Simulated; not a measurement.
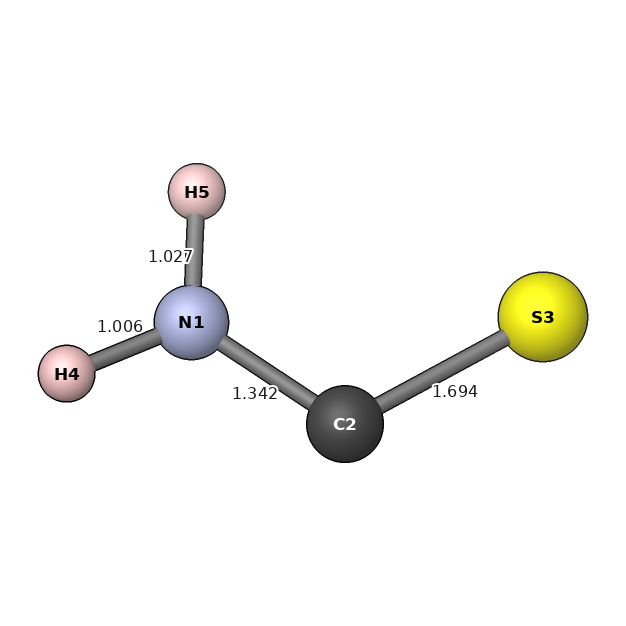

Bond lengths are marked in Å; every bond is drawn as one stick. The species has charge −1 and is a spin singlet. The geometry was computed by an optimisation with PBE0-D4/def2-TZVPD. No frequency run is at hand to confirm it as a minimum.

> Assign a bond order to each marked bond.

N1–C2 single; N1–H4 single; N1–H5 single; C2–S3 double. This is one Lewis structure.

> Write the SMILES.

N[C-]=S

The PBE0-D4/def2-TZVPD relaxation behind this (5 atoms in its input) took 13 s on 2 threads of Arm Neoverse V2. The host was shared with other jobs. The program was a development build.
